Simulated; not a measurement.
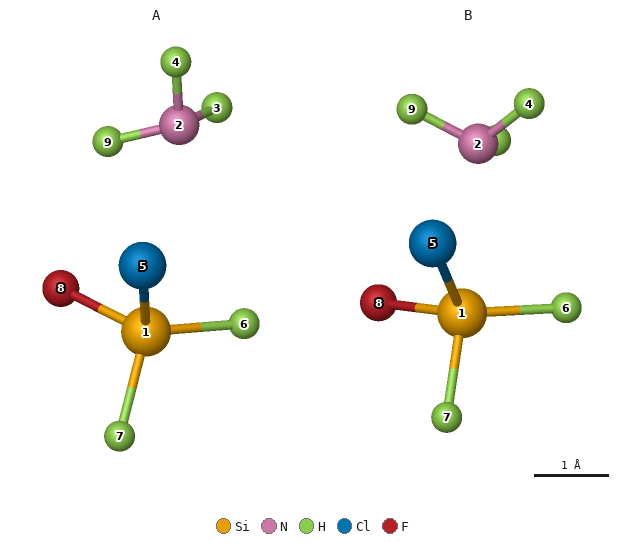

Two geometries of SiNH$_{5}$ClF, drawn at one scale. One is the start of a relaxation, the other its converged end. Style: ball-and-stick. Shown from a free direction.

The calculation used RKS B3LYP/6-31G*. (no spin polarisation; force threshold 0.03 eV/Å; at most 50 steps)

Which of the two is the end point?

Answer. Structure B is the relaxed one. The run prepares an end point of a later path (reaction) calculation, from a guessed geometry. The energy falls by 0.077 eV in 18 accepted moves (21 points after the start). Largest force component: 0.76 eV/Å at the start, 0.0082 eV/Å at the end. The line search rejected the trial steps at points 3, 9, 14 of the run. The forces were under the threshold at step 10, but the run went on from there. H4 moves most after the best rigid fit: 0.80 Å. By element the largest moves are H 0.80 Å, Cl 0.47 Å, F 0.42 Å, N 0.33 Å, Si 0.30 Å. Among the contacts that change: Si1–N2 3.020 → 2.428 Å, Si1–Cl5 2.066 → 2.102 Å, N2–H9 1.035 → 1.019 Å, Si1–F8 1.603 → 1.620 Å. Bond angles that change, for instance: Cl5–Si1–H7 105.4° → 98.9°, Cl5–Si1–F8 110.8° → 116.4°, H6–Si1–H7 110.9° → 105.4°. The run took 80 s on 1 thread of Arm Neoverse V2, on a shared host, peak memory 0.15 GiB.
